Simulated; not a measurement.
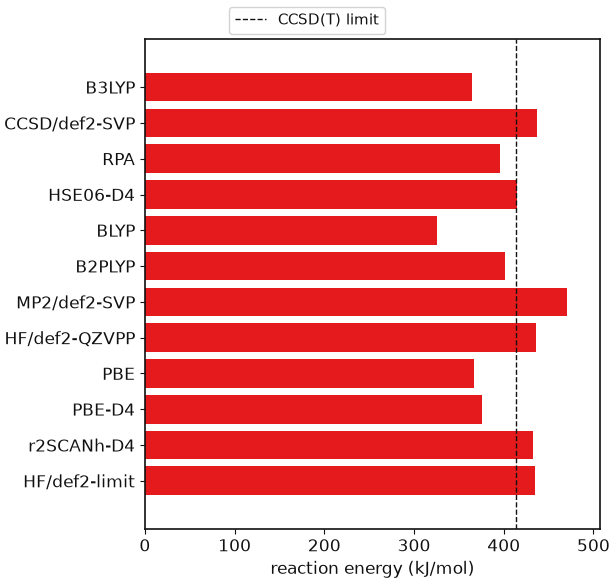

Electronic reaction energy of GeBrClF₂ ([F][Ge]([F])([Cl])[Br]) → BrF (FBr) + GeClF ([F][Ge][Cl]) [singlet] (SMILES in brackets) at several levels (functionals in def2-TZVPP unless a basis is named), isolated molecules at PBE0-D4 triple-zeta geometries, minima by their frequencies, no zero-point or thermal terms. The line is frozen-core CCSD(T) at the basis limit (MP2 extrapolated from triple and quadruple zeta, plus CCSD(T) less MP2 in a smaller set). RPA and B2PLYP hold a correlation term that converges slowly with the basis, so part of the distance to the limit is basis error. No dispersion term is added to B3LYP, BLYP, B2PLYP and PBE. The distance of CCSD/def2-SVP and MP2/def2-SVP to the limit includes basis error. The limit lies 17.9 kJ/mol from CCSD(T)/def2-TZVPP, so the line itself is uncertain by a part of that.

Question: What range do the values span, the line included?

Answer: From 326.1 kJ/mol (BLYP) to 470.0 kJ/mol (MP2/def2-SVP).

Question: Give the values.

Answer:
```tsv
level	kJ/mol	less CCSD(T) limit
B3LYP	364.8	−49.4
CCSD/def2-SVP	437.6	23.4
RPA	396.0	−18.1
HSE06-D4	414.3	0.1
BLYP	326.1	−88.1
B2PLYP	400.9	−13.3
MP2/def2-SVP	470.0	55.8
HF/def2-QZVPP	435.4	21.3
PBE	367.1	−47.1
PBE-D4	375.8	−38.4
r2SCANh-D4	432.1	18.0
HF/def2-limit	434.8	20.6
CCSD(T) limit	414.2	0.0
```

Note: no scalar relativity up to krypton; outer-core shells are correlated without core-valence functions, which makes the correlated values less sure.
